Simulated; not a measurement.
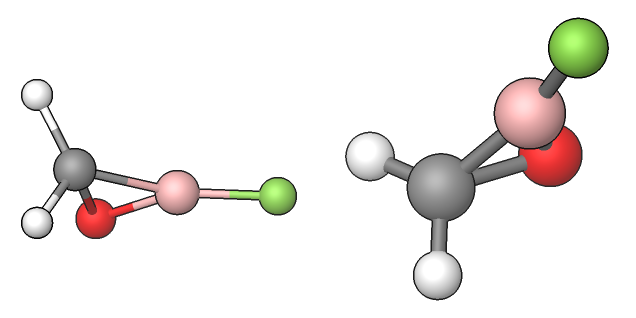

The same structure drawn twice, from different directions. Colours: boron pink, oxygen red, carbon grey, fluorine green, hydrogen white.

What does the picture show?

It has 6 atoms: 1 carbon, 2 hydrogen, 1 boron, 1 fluorine and 1 oxygen (CH₂BFO). This geometry has Cs symmetry.

The parts below concern this one geometry. Atoms keep their numbers from picture to picture. The computed structure is the end point of a PBE0-D4/def2-TZVP optimisation.

Geometry

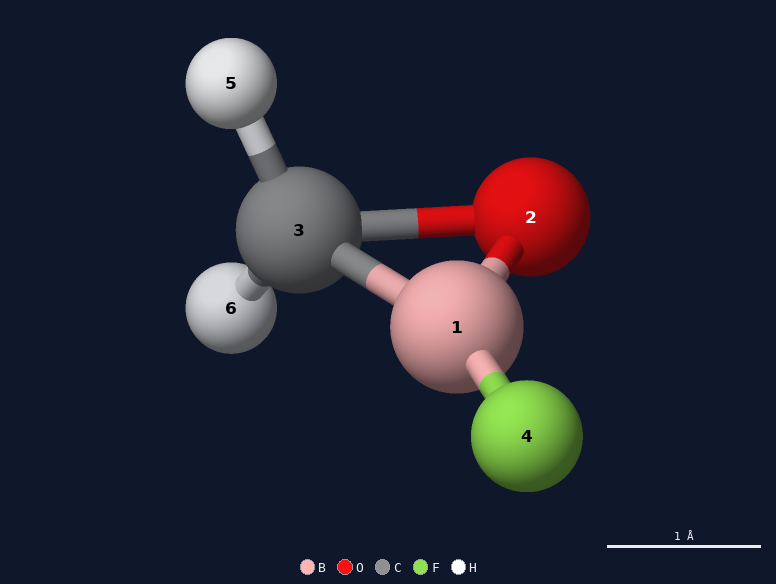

Atoms carry their numbers in the input.

What are the angles O2–B1–C3, O2–B1–F4, C3–B1–F4, B1–O2–C3, B1–C3–O2, B1–C3–H5, O2–C3–H5, H5–C3–H6?

| angle | degrees |
| --- | --- |
| O2–B1–C3 | 65.3 |
| O2–B1–F4 | 137.8 |
| C3–B1–F4 | 156.9 |
| B1–O2–C3 | 62.9 |
| B1–C3–O2 | 51.8 |
| B1–C3–H5 | 122.7 |
| O2–C3–H5 | 112.1 |
| H5–C3–H6 | 114.4 |

Vibrations

Harmonic vibrations computed with RKS PBE0-D4/def2-TZVP at a stationary point of the same level.

Question: How many vibrational modes are there, and where do they lie?

Answer: 12 modes: 405, 417, 669, 890, 900, 1077, 1077, 1267, 1468, 1731, 3125, 3208 cm⁻¹.

Dipole moment

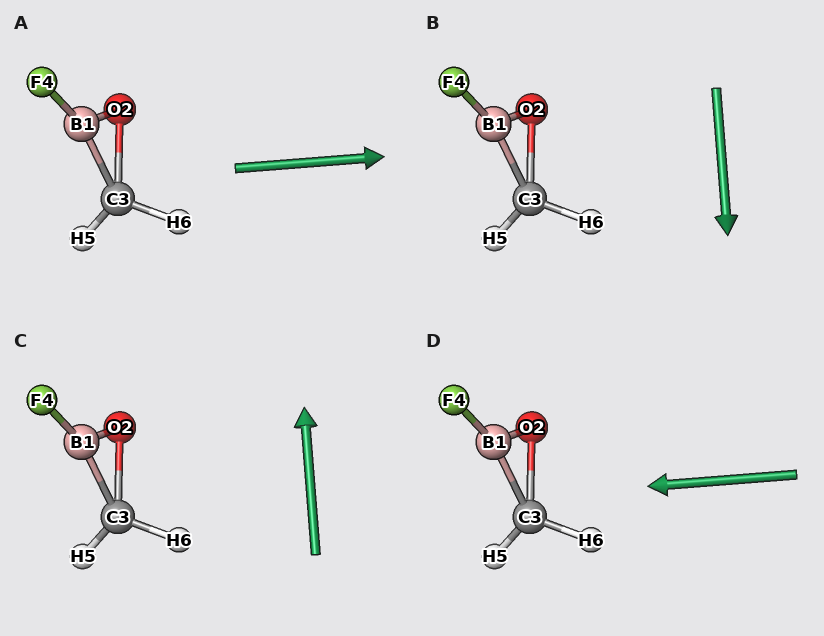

The same molecule four times, each with an arrow. Properties computed with RKS PBE0-D4/def2-TZVP.

Question: Which arrow points along the dipole moment, from the negative to the positive end?

Answer: B. The dipole moment is 1.62 D; it points from the side of F4 to the side of H5, H6 (the outermost atoms at the two ends).

Charges

The questions are on Mulliken charges. Method: RKS PBE0-D4/def2-TZVP.

Question: Which atom carries the highest charge (most positive or least negative)?

Answer: B1 (0.40 e).

Question: And the lowest?

Answer: O2, F4 (−0.24 e).

List the Mulliken charges.

```
atom  value (e)
  B1       0.40
  O2      −0.24
  C3      −0.20
  F4      −0.24
  H5       0.14
  H6       0.14
```

Mulliken values depend strongly on the basis set and can even reverse the polarity of a bond.

Wall-clock times with 6 atoms in the input: PBE0-D4/def2-TZVP relaxation, 12 s; PBE0-D4/def2-TZVP vibrational analysis, 28 s. They ran on 4 threads of Arm Neoverse V1. Launch command: `dft run in.yaml --threads 4 --pin off --events-out ev --progress --plain --max-ram 9574MiB`. This isn't a like-for-like benchmark. The hosts were shared with other jobs. The program was a development build.
